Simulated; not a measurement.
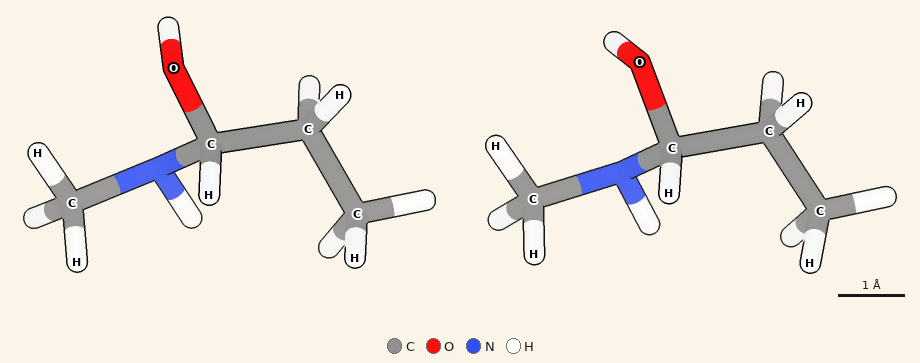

Two geometries of C4H11NO, drawn at one scale. One is the start of a relaxation, the other its converged end. A stick model, seen at a tilt.

All numbers below come from RKS BHLYP-D4/STO-3G. (no spin polarisation; force threshold 0.02 eV/Å; at most 40 steps)

> Which geometry has the lower energy?

The left one is the relaxed one. The run prepares the start of a later molecular dynamics calculation, from a guessed geometry. The atom that moves furthest after the best rigid fit is an H atom (0.35 Å). By element the largest moves are H 0.35 Å, O 0.18 Å, N 0.09 Å, C 0.08 Å. Near-neighbour distances that change, for instance: C–N 1.435 → 1.502 Å, C–O 1.501 → 1.444 Å, C–H 1.047 → 1.092 Å, C–H 1.136 → 1.092 Å. Bond angles that change, for instance: C–C–O 104.1° → 112.1°, H–C–H 112.5° → 108.3°, C–C–H 107.4° → 111.4°. Among other motions, groups turn about C–O by about 25°. Over 8 accepted moves (9 points after the start) the energy falls by 12.8 kcal/mol. Largest force component: 4 eV/Å at the start, 0.012 eV/Å at the end. The line search rejected the trial step at point 4 of the run, counted from 0. The run took 31 s on 1 thread of Arm Neoverse V1 (shared host), peak memory 0.12 GiB.

Limits of the set-up: STO-3G is a minimal basis, so the numbers are rough.
